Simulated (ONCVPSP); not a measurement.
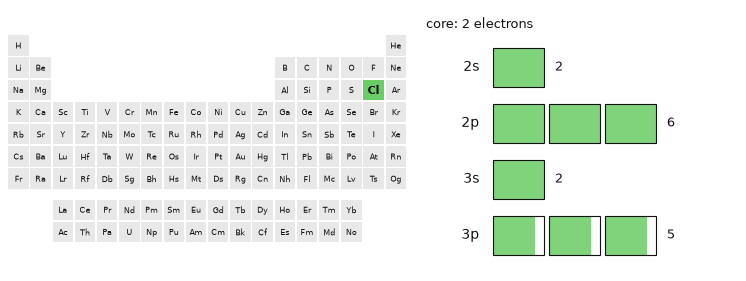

Left, the place of chlorine in the periodic table; right, the valence shells of the reference configuration: a box for each of the 2l + 1 orbitals, shaded by the share of the shell that is filled, with the electron count at the right. The shells are those of the unaltered input.

**Run report: Cl, pseudopotential generation**

System: chlorine (Cl, Z = 17), core [He], reference valence 2s2 2p6 3s2 3p5, valence charge 15. (This line and the method describe the unaltered input from which the odd one was made.)
Method: ONCV potential, LDA (Perdew-Wang 92), scalar-relativistic, made with ONCVPSP 4.0.1.

Outcome:

- outcome: refused by the program
- hardware: 1 CPU thread, shared host

What went wrong:

The input is odd on purpose: rc of l = 2 set to 7.00 bohr. The generator stopped with the message “test_data: must have rlmax>rcmax”.

The input:
```
# ATOM AND REFERENCE CONFIGURATION
# atsym  z   nc   nv     iexc    psfile
  Cl 17.00    1    4  -001012      upf
#
#   n    l    f
    1    0    2.00
    2    0    2.00
    2    1    6.00
    3    0    2.00
    3    1    5.00
#
# PSEUDOPOTENTIAL AND OPTIMIZATION
# lmax
    2
#
#   l,   rc,      ep,       ncon, nbas, qcut
    0    0.65    0.00    3    7   19.10
    1    0.70    0.00    3    6   22.60
    2    7.00    0.11    4    7   13.40
#
# LOCAL POTENTIAL
# lloc, lpopt,  rc(5),   dvloc0
    4    3    0.55    3.00
#
# VANDERBILT-KLEINMAN-BYLANDER PROJECTORs
# l, nproj, debl
    0    2    2.80
    1    3    1.50
    2    2    0.60
#
# MODEL CORE CHARGE
# icmod, fcfact, rcfact
    1    0.35    0.00
#
# LOG DERIVATIVE ANALYSIS
# epsh1, epsh2, depsh
  -11.00    5.00    0.04
#
# OUTPUT GRID
# rlmax, drl
    6.00    0.01
#
# TEST CONFIGURATIONS
# ncnf
    4
# nvcnf
#   n    l    f
    4
    2    0    2.00
    2    1    6.00
    3    0    2.00
    3    1    4.00
#
    4
    2    0    2.00
    2    1    6.00
    3    0    2.00
    3    1    3.00
#
    4
    2    0    2.00
    2    1    6.00
    3    0    2.00
    3    1    2.00
#
    4
    2    0    2.00
    2    1    6.00
    3    0    2.00
    3    1    4.50
#
```

Launched with:
```bash
oncvpsp.x < Cl.dat > Cl.out
```

Log (extracts):
```
ONCVPSP  (Optimized Norm-Conservinng Vanderbilt PSeudopotential)
scalar-relativistic version 4.0.1

ONCVPSP  (Optimized Norm-Conservinng Vanderbilt PSeudopotential)
scalar-relativistic version 4.0.1 03/01/2019

While it is not required under the terms of the GNU GPL, it is
suggested that you cite D. R. Hamann, Phys. Rev. B 88, 085117 (2013)
in any publication utilizing these pseudopotentials.

test_data: must have rlmax>rcmax
ERROR: test_data found   1 ERROR; stopping
```

Time and hardware: the ONCVPSP run behind this lasted 0.01 s of wall time on one thread (processor not recorded).
